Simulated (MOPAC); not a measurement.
## Geometry relaxation, with input and output: C2H4F4OSn (part 1 of 4)

C2H4F4OSn, SMILES [F][SnH2][O]CC(F)(F)F, computed with PM6-D3H4, closed shell, dispersion D3H4 (MOPAC 23.2.5).

The atoms were displaced at random from an optimised geometry.

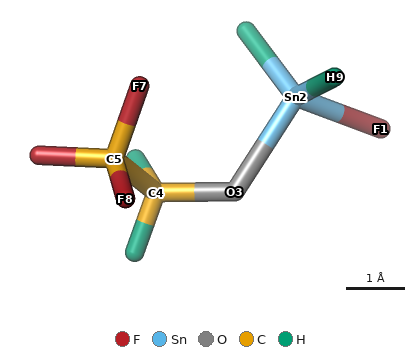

**Figure 1.** The input geometry (stick view, seen at a tilt; atoms are numbered from 1 in the order of the input). Sticks mark near contacts.

## The input (mol.mop)
```
PM6-D3H4 SINGLET BONDS MULLIK CYCLES=300 DISP GNORM=0.01 THREADS=1 AUX(PRECISION=6)
C2H4F4OSn
[F][SnH2][O]CC(F)(F)F
F      2.316296     2.336226    -1.265499
Sn     0.596378     1.575681    -0.988735
O      0.932407     0.342762     0.484710
C      0.449869    -0.943137     0.495886
C     -1.037414    -0.985709     0.760299
F     -1.531838    -2.194696     0.706035
F     -1.694879    -0.228009    -0.155380
F     -1.367640    -0.496336     1.954168
H     -0.364599     2.863959    -0.436290
H      0.236601     0.683189    -2.380512
H      0.593892    -1.494109    -0.455478
H      0.916295    -1.531472     1.302933
```

Run as:
```bash
mopac mol.mop
```

## Log
```
MOPAC v23.2.5
PM6-D3H4 CALCULATION RESULTS

 *  PM6-D3H4   - CORRECT DISPERSION AND HYDROGEN BOND TERMS USING THE D3H4 METHOD
 *  SINGLET    - SPIN STATE DEFINED AS A SINGLET
 *  THREADS=1  - MULTI-THREADING NOT USED
 *  CYCLES=    - DO A MAXIMUM OF 300 STEPS
 *  GNORM      - EXIT WHEN GRADIENT NORM DROPS BELOW 0.010
 *  AUX        - OUTPUT AUXILIARY INFORMATION
 *  DISP       - PRINT DISPERSION AND HYDROGEN BOND ENERGIES
 *  BONDS      - FINAL BOND-ORDER MATRIX TO BE PRINTED
 *  MULLIK     - THE MULLIKEN ANALYSIS TO BE PERFORMED
PM6-D3H4 SINGLET BONDS MULLIK CYCLES=300 DISP GNORM=0.01 THREADS=1 AUX(PRECISION=6)
 C2H4F4OSn
 [F][SnH2][O]CC(F)(F)F
   ATOM   CHEMICAL          X               Y               Z
  NUMBER   SYMBOL      (ANGSTROMS)     (ANGSTROMS)     (ANGSTROMS)

     1       F          2.31629600  *   2.33622600  *  -1.26549900  *
     2      Sn          0.59637800  *   1.57568100  *  -0.98873500  *
     3       O          0.93240700  *   0.34276200  *   0.48471000  *
     4       C          0.44986900  *  -0.94313700  *   0.49588600  *
     5       C         -1.03741400  *  -0.98570900  *   0.76029900  *
     6       F         -1.53183800  *  -2.19469600  *   0.70603500  *
     7       F         -1.69487900  *  -0.22800900  *  -0.15538000  *
     8       F         -1.36764000  *  -0.49633600  *   1.95416800  *
     9       H         -0.36459900  *   2.86395900  *  -0.43629000  *
    10       H          0.23660100  *   0.68318900  *  -2.38051200  *
    11       H          0.59389200  *  -1.49410900  *  -0.45547800  *
    12       H          0.91629500  *  -1.53147200  *   1.30293300  *

          CARTESIAN COORDINATES

    NO.       ATOM           X           Y           Z

     1         F          2.3163      2.3362     -1.2655
     2        Sn          0.5964      1.5757     -0.9887
     3         O          0.9324      0.3428      0.4847
     4         C          0.4499     -0.9431      0.4959
     5         C         -1.0374     -0.9857      0.7603
     6         F         -1.5318     -2.1947      0.7060
     7         F         -1.6949     -0.2280     -0.1554
     8         F         -1.3676     -0.4963      1.9542
     9         H         -0.3646      2.8640     -0.4363
    10         H          0.2366      0.6832     -2.3805
    11         H          0.5939     -1.4941     -0.4555
    12         H          0.9163     -1.5315      1.3029

           Empirical Formula: C2 H4 O F4 Sn  =    12 atoms

      MOLECULAR POINT GROUP   :   C1

 SINGLET STATE CALCULATION

      RHF CALCULATION, NO. OF DOUBLY OCCUPIED LEVELS = 25

          Geometry optimization using EF

          DIAGONAL MATRIX USED AS START HESSIAN
```

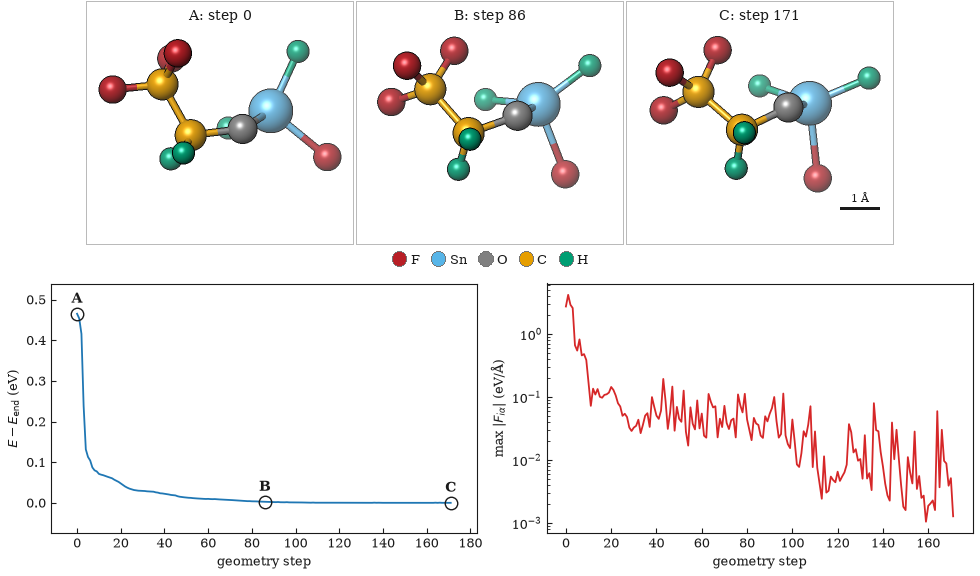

**Figure 2.** Frames of the relaxation (ball-and-stick view, seen at a tilt) above the curves, on which the letters mark them (steps are counted from 0).

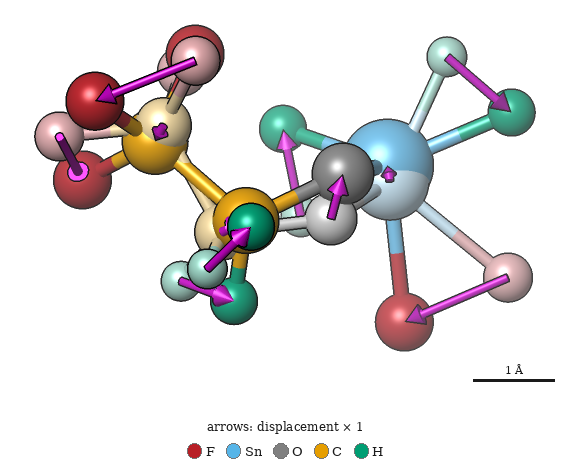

**Figure 3.** Start (faint) and end (solid) with the displacements as pink arrows, at true length (ball-and-stick view, seen at a tilt). The two geometries are laid on each other by the best rigid fit. F1 moves most after the best rigid fit: 1.44 Å. By element the largest moves are F 1.44 Å, H 1.12 Å, O 0.59 Å, C 0.43 Å, Sn 0.22 Å. Among the contacts that change: Sn2–O3 1.950 → 2.045 Å, F1–Sn2 1.901 → 1.994 Å, C4–C5 1.511 → 1.551 Å, C5–F6 1.307 → 1.344 Å. Among the angles that change: O3–Sn2–H9 109.3° → 102.7°, O3–C4–H12 110.9° → 104.4°, H9–Sn2–H10 123.2° → 129.3°. The energy falls by 0.465 eV in 171 geometry steps. Largest force component: 2.8 eV/Å at the start, 0.0013 eV/Å at the end. (Atoms are counted from 1 in the order of the input.)

```
 CYCLE:     1 TIME:   0.012 TIME LEFT:  2.00D  GRAD.:   116.735 HEAT: -241.3221
 CYCLE:     2 TIME:   0.004 TIME LEFT:  2.00D  GRAD.:   148.549 HEAT: -241.5935
 CYCLE:     3 TIME:   0.004 TIME LEFT:  2.00D  GRAD.:   121.792 HEAT: -242.4639
 CYCLE:     4 TIME:   0.008 TIME LEFT:  2.00D  GRAD.:    97.585 HEAT: -246.5552
 CYCLE:     5 TIME:   0.008 TIME LEFT:  2.00D  GRAD.:    37.112 HEAT: -249.0158
 CYCLE:     6 TIME:   0.008 TIME LEFT:  2.00D  GRAD.:    26.407 HEAT: -249.4459
 CYCLE:     7 TIME:   0.004 TIME LEFT:  2.00D  GRAD.:    34.849 HEAT: -249.6455
 CYCLE:     8 TIME:   0.004 TIME LEFT:  2.00D  GRAD.:    22.143 HEAT: -250.0394
 CYCLE:     9 TIME:   0.008 TIME LEFT:  2.00D  GRAD.:    16.771 HEAT: -250.2040
 CYCLE:    10 TIME:   0.004 TIME LEFT:  2.00D  GRAD.:    20.002 HEAT: -250.2640
[... 152 lines of further cycles ...]
 CYCLE:   163 TIME:   0.004 TIME LEFT:  2.00D  GRAD.:     0.113 HEAT: -252.0474
 CYCLE:   164 TIME:   0.004 TIME LEFT:  2.00D  GRAD.:     0.079 HEAT: -252.0474
 CYCLE:   165 TIME:   0.008 TIME LEFT:  2.00D  GRAD.:     3.312 HEAT: -252.0389
 CYCLE:   166 TIME:   0.004 TIME LEFT:  2.00D  GRAD.:     0.179 HEAT: -252.0473
 CYCLE:   167 TIME:   0.008 TIME LEFT:  2.00D  GRAD.:     1.801 HEAT: -252.0387
 CYCLE:   168 TIME:   0.004 TIME LEFT:  2.00D  GRAD.:     0.474 HEAT: -252.0470
 CYCLE:   169 TIME:   0.004 TIME LEFT:  2.00D  GRAD.:     0.471 HEAT: -252.0467
 CYCLE:   170 TIME:   0.004 TIME LEFT:  2.00D  GRAD.:     0.208 HEAT: -252.0471
 CYCLE:   171 TIME:   0.004 TIME LEFT:  2.00D  GRAD.:     0.286 HEAT: -252.0473
 CYCLE:   172 TIME:   0.004 TIME LEFT:  2.00D  GRAD.:     0.078 HEAT: -252.0474

 HEAT OF FORMATION IS ESSENTIALLY STATIONARY

 -------------------------------------------------------------------------------
 PM6-D3H4 SINGLET BONDS MULLIK CYCLES=300 DISP GNORM=0.01 THREADS=1 AUX(PRECISION=6)
 C2H4F4OSn
 [F][SnH2][O]CC(F)(F)F

     GEOMETRY OPTIMISED USING EIGENVECTOR FOLLOWING (EF).
     SCF FIELD WAS ACHIEVED

                              PM6-D3H4 CALCULATION

          FINAL HEAT OF FORMATION =       -252.04742 KCAL/MOL =   -1054.56641 KJ/MOL

          TOTAL ENERGY            =     -58810.38560 KCAL/MOL = ELECTRONIC ENERGY + CORE-CORE REPULSION
          ENERGY OF ATOMS         =      58558.49248 KCAL/MOL
                              SUM =       -251.89312 KCAL/MOL
          DISPERSION ENERGY       =         -1.52853 KCAL/MOL
          H - H CORRECTION ENERGY =          1.37423 KCAL/MOL
                              SUM =       -252.04742 KCAL/MOL = FINAL HEAT OF FORMATION

          TOTAL ENERGY            =      -2550.25969 EV
          ELECTRONIC ENERGY       =      -8024.37894 EV
          CORE-CORE REPULSION     =       5474.11925 EV
          COSMO AREA              =        156.32 SQUARE ANGSTROMS
          COSMO VOLUME            =        156.93 CUBIC ANGSTROMS

          GRADIENT NORM           =          0.07838          =       0.02263 PER ATOM
          IONIZATION POTENTIAL    =         11.010112 EV
          HOMO LUMO ENERGIES (EV) =        -11.010  0.003
          NO. OF FILLED LEVELS    =         25
          MOLECULAR WEIGHT        =        238.7366         POINT GROUP:  C1

          MOLECULAR DIMENSIONS (Angstroms)

            Atom       Atom       Distance
            H     9    F     8     5.90592
            H    12    H    10     3.90377
            F     7    F     1     3.14913

          SCF CALCULATIONS        =        188

          WALL-CLOCK TIME         =      0.777 SECONDS
          COMPUTATION TIME        =      0.774 SECONDS

   ATOM   CHEMICAL          X               Y               Z
  NUMBER   SYMBOL      (ANGSTROMS)     (ANGSTROMS)     (ANGSTROMS)

     1       F          2.15439134  *   1.05028657  *  -1.82447243  *
     2      Sn          0.48169659  *   1.73230416  *  -0.98013368  *
     3       O          0.64849086  *   0.82844644  *   0.84659055  *
     4       C          0.58622850  *  -0.55291895  *   0.97096916  *
     5       C         -0.89145103  *  -0.96788839  *   0.74452988  *
     6       F         -1.11257767  *  -1.80129471  *  -0.28681727  *
     7       F         -1.66091017  *   0.09765123  *   0.45839420  *
     8       F         -1.51271702  *  -1.55967363  *   1.77193196  *
     9       H          0.73684610  *   3.35089111  *  -0.61672606  *
    10       H         -0.74005763  *   1.02651544  *  -1.89215002  *
    11       H          1.26326259  *  -1.06929630  *   0.24938525  *
    12       H          0.88826388  *  -0.75208443  *   2.03324493  *

                             CARTESIAN COORDINATES

   1    F        2.154391344     1.050286570    -1.824472428
   2   Sn        0.481696588     1.732304162    -0.980133677
   3    O        0.648490864     0.828446439     0.846590552
   4    C        0.586228500    -0.552918947     0.970969163
   5    C       -0.891451031    -0.967888388     0.744529884
   6    F       -1.112577665    -1.801294713    -0.286817269
   7    F       -1.660910175     0.097651227     0.458394198
   8    F       -1.512717015    -1.559673635     1.771931960
   9    H        0.736846100     3.350891109    -0.616726062
  10    H       -0.740057630     1.026515442    -1.892150019
  11    H        1.263262589    -1.069296298     0.249385250
  12    H        0.888263875    -0.752084426     2.033244932

           Empirical Formula: C2 H4 O F4 Sn  =    12 atoms

      MOLECULAR POINT GROUP   :   C1

                  EIGENVALUES
 -42.44547 -42.24277 -42.19161 -37.31976 -29.48314 -25.81098 -22.73562 -19.54783
 -19.26040 -18.98139 -17.91688 -16.91681 -16.86953 -16.53420 -16.02119 -15.82187
 -15.34132 -15.29223 -14.76060 -14.34266 -14.05564 -13.08463 -12.60691 -11.57776
 -11.01011   0.00276   1.02088   1.40793   1.97749   2.25545   2.28319   2.79021
   3.23751   3.88876   4.63581   4.87391

              NET ATOMIC CHARGES AND DIPOLE CONTRIBUTIONS

  ATOM NO.   TYPE          CHARGE      No. of ELECS.   s-Pop       p-Pop
    1          F          -0.563874        7.5639     1.97884     5.58503
    2         Sn           1.157372        2.8426     1.20124     1.64139
    3          O          -0.684194        6.6842     1.83584     4.84835
    4          C          -0.014600        4.0146     1.10988     2.90472
    5          C           0.432315        3.5677     1.20319     2.36449
    6          F          -0.199533        7.1995     1.97070     5.22883
    7          F          -0.204074        7.2041     1.97017     5.23390
    8          F          -0.179463        7.1795     1.97028     5.20919
    9          H          -0.036215        1.0362     1.03622
   10          H          -0.039134        1.0391     1.03913
   11          H           0.153896        0.8461     0.84610
   12          H           0.177505        0.8225     0.82250
 DIPOLE           X         Y         Z       TOTAL
 POINT-CHG.    -1.480     2.859    -1.133     3.413
 HYBRID         0.143    -0.481     0.159     0.527
 SUM           -1.337     2.378    -0.974     2.897

          ATOMIC ORBITAL ELECTRON POPULATIONS

     Atom    s        px        py        pz
    1  F   1.97884   1.72360   1.94718   1.91426
    2 Sn   1.20124   0.51696   0.66677   0.45766
    3  O   1.83584   1.91808   1.29176   1.63851
    4  C   1.10988   0.93539   0.81777   1.15155
    5  C   1.20319   0.89481   0.73206   0.73763
    6  F   1.97070   1.96033   1.70533   1.56318
    7  F   1.97017   1.75003   1.54352   1.94035
    8  F   1.97028   1.82191   1.83086   1.55642
    9  H   1.03622
   10  H   1.03913
   11  H   0.84610
   12  H   0.82250

          BONDING CONTRIBUTION OF EACH M.O.

  0.2154  0.1769  0.1732  0.1033  1.4233  1.2156  1.4747  1.2164  1.0758  0.9892
  1.2379  0.1284  0.1279  0.0623  1.2245  0.9856  1.0243  1.1950  0.9579  0.3663
  0.1369  1.3414  1.7451  1.2273  0.6056 -2.0543 -1.4367 -2.2329 -1.6357 -1.7708
 -1.8488 -1.9517 -1.8078 -1.7854 -1.9608 -1.9452

            (VALENCIES)   BOND ORDERS

     1  F     (0.699)     2 Sn 0.643     3  O 0.021    10  H 0.018     9  H 0.016

     2 Sn     (3.203)     9  H 0.927    10  H 0.921     3  O 0.689     1  F 0.643    12  H 0.012

     3  O     (1.816)     4  C 1.004     2 Sn 0.689     5  C 0.042     1  F 0.021    10  H 0.020    11  H 0.013
                          9  H 0.012

     4  C     (3.879)     3  O 1.004    11  H 0.952    12  H 0.945     5  C 0.907     6  F 0.020     8  F 0.019
                          7  F 0.019

     5  C     (3.768)     8  F 0.947     7  F 0.932     6  F 0.931     4  C 0.907     3  O 0.042

     6  F     (1.037)     5  C 0.931     8  F 0.038     7  F 0.037     4  C 0.020

     7  F     (1.036)     5  C 0.932     6  F 0.037     8  F 0.037     4  C 0.019

     8  F     (1.051)     5  C 0.947     6  F 0.038     7  F 0.037     4  C 0.019

     9  H     (0.999)     2 Sn 0.927    10  H 0.038     1  F 0.016     3  O 0.012

    10  H     (0.998)     2 Sn 0.921     9  H 0.038     3  O 0.020     1  F 0.018

    11  H     (0.976)     4  C 0.952     3  O 0.013

    12  H     (0.968)     4  C 0.945     2 Sn 0.012

           MULLIKEN POPULATION ANALYSIS

        MULLIKEN POPULATIONS AND CHARGES

      NO.  ATOM   POPULATION      CHARGE
        1    F     7.574827     -0.574827
        2   Sn     2.777704      1.222296
        3    O     6.719087     -0.719087
        4    C     4.084689     -0.084689
        5    C     3.549293      0.450707
        6    F     7.210358     -0.210358
        7    F     7.215538     -0.215538
        8    F     7.190157     -0.190157
        9    H     1.052210     -0.052210
       10    H     1.054607     -0.054607
       11    H     0.799253      0.200747
       12    H     0.772277      0.227723

 *                    *
 * JOB ENDED NORMALLY *
 *                    *

 TOTAL JOB TIME:             0.78 SECONDS

 == MOPAC DONE ==
```

## Trajectory as extended XYZ (Å, eV, eV/Å), 66 of the 172 frames kept, from step=0 to step=171
```
12
Properties=species:S:1:pos:R:3:forces:R:3 step=0 energy=-10.46472
F     2.3163    2.3362   -1.2655    2.1202   0.8459  -0.3247
Sn    0.5964    1.5757   -0.9887   -2.7592   0.2319  -0.8635
O     0.9324    0.3428    0.4847    0.3321  -0.6511   1.1031
C     0.4499   -0.9431    0.4959    0.6710  -0.7480  -0.5847
C    -1.0374   -0.9857    0.7603   -0.1738   1.7939  -0.0113
F    -1.5318   -2.1947    0.7060   -1.1001  -1.2173  -0.1507
F    -1.6949   -0.2280   -0.1554   -0.2629  -0.3159   0.4710
F    -1.3676   -0.4963    1.9542   -0.5952   0.1774   0.1332
H    -0.3646    2.8640   -0.4363    0.2722  -0.3663   0.0034
H     0.2366    0.6832   -2.3805    0.1014   0.0587   0.2318
H     0.5939   -1.4941   -0.4555    0.5485   0.0270  -0.6024
H     0.9163   -1.5315    1.3029    0.8458   0.1638   0.5949
12
Properties=species:S:1:pos:R:3:forces:R:3 step=3 energy=-10.69165
F     2.3923    2.3779   -1.2905   -0.4368  -0.2341   0.0296
Sn    0.5612    1.5884   -1.0145    0.4337  -0.1484  -0.2813
O     0.9551    0.3085    0.5768   -0.0482  -0.1518  -0.3676
C     0.4830   -0.9958    0.4940    0.1007   0.2052  -0.4815
C    -1.0329   -1.0004    0.7547    0.1395   2.6064   1.0951
F    -1.5527   -2.1838    0.6923   -1.2746  -1.6871  -0.0057
F    -1.7060   -0.2348   -0.1508    0.1234  -0.3194   0.6263
F    -1.3938   -0.4851    1.9806    0.1087  -0.5993  -1.6220
H    -0.3577    2.8492   -0.4187   -0.1039   0.1401   0.1597
H     0.2428    0.6658   -2.4003    0.1045   0.1169   0.3175
H     0.6247   -1.4816   -0.5273    0.4036   0.2399   0.5480
H     0.9558   -1.5282    1.3490    0.4494  -0.1685  -0.0180
12
Properties=species:S:1:pos:R:3:forces:R:3 step=5 energy=-10.81700
F     2.3789    2.3746   -1.2839    0.0139  -0.0420  -0.0387
Sn    0.5708    1.5905   -1.0176   -0.1393   0.1997   0.0713
O     0.9562    0.3107    0.5567    0.1309   0.0533  -0.0854
C     0.4863   -0.9877    0.4915    0.0418   0.0231  -0.0168
C    -1.0255   -0.9735    0.7668   -0.5072  -0.3556   0.1894
F    -1.5712   -2.2082    0.6994   -0.1439   0.5501   0.0464
F    -1.7080   -0.2382   -0.1353   -0.0808  -0.0784   0.1820
F    -1.3993   -0.4919    1.9594   -0.1238  -0.1147  -0.3357
H    -0.3606    2.8531   -0.4091    0.0633  -0.0872   0.0466
H     0.2460    0.6697   -2.3810    0.0291  -0.0858  -0.0288
H     0.6372   -1.4729   -0.5005    0.3574  -0.0285  -0.0229
H     0.9689   -1.5328    1.3403    0.3585  -0.0340  -0.0073
12
Properties=species:S:1:pos:R:3:forces:R:3 step=8 energy=-10.84987
F     2.3837    2.3747   -1.2891   -0.0006  -0.0239  -0.0415
Sn    0.5716    1.6008   -1.0198   -0.1038  -0.0609  -0.0252
O     0.9708    0.3118    0.5487   -0.0288  -0.0550  -0.0694
C     0.4989   -0.9877    0.4869   -0.0349  -0.0171   0.4840
C    -1.0289   -0.9859    0.7728   -0.0418  -0.0756  -0.0021
F    -1.5947   -2.2042    0.7070   -0.0550   0.2213   0.0256
F    -1.7145   -0.2523   -0.1304   -0.0146   0.0006   0.0775
F    -1.4175   -0.4950    1.9560    0.0125  -0.0872  -0.2169
H    -0.3589    2.8468   -0.3858    0.0231  -0.0153   0.0430
H     0.2537    0.6589   -2.3796    0.0408   0.0422   0.0929
H     0.6775   -1.4725   -0.4920    0.1715  -0.0843  -0.1529
H     1.0092   -1.5322    1.3403    0.0317   0.1552  -0.2150
12
Properties=species:S:1:pos:R:3:forces:R:3 step=11 energy=-10.86054
F     2.3834    2.3735   -1.3023   -0.0477  -0.0316  -0.0223
Sn    0.5700    1.6028   -1.0151   -0.0312  -0.0272   0.0116
O     0.9760    0.3117    0.5453   -0.0623  -0.0395   0.0160
C     0.5036   -0.9883    0.4976    0.0421  -0.0527   0.0074
C    -1.0266   -0.9909    0.7704    0.0001   0.0549  -0.0522
F    -1.6067   -2.1986    0.7076   -0.0224  -0.0017  -0.0250
F    -1.7151   -0.2550   -0.1316    0.0729   0.0142   0.0235
F    -1.4238   -0.4972    1.9475    0.0284   0.0027  -0.0258
H    -0.3566    2.8427   -0.3658    0.0157   0.0032   0.0346
H     0.2590    0.6567   -2.3685    0.0015   0.0033   0.0117
H     0.7029   -1.4767   -0.4890    0.0289   0.0016   0.0643
H     1.0320   -1.5219    1.3371   -0.0259   0.0727  -0.0437
```
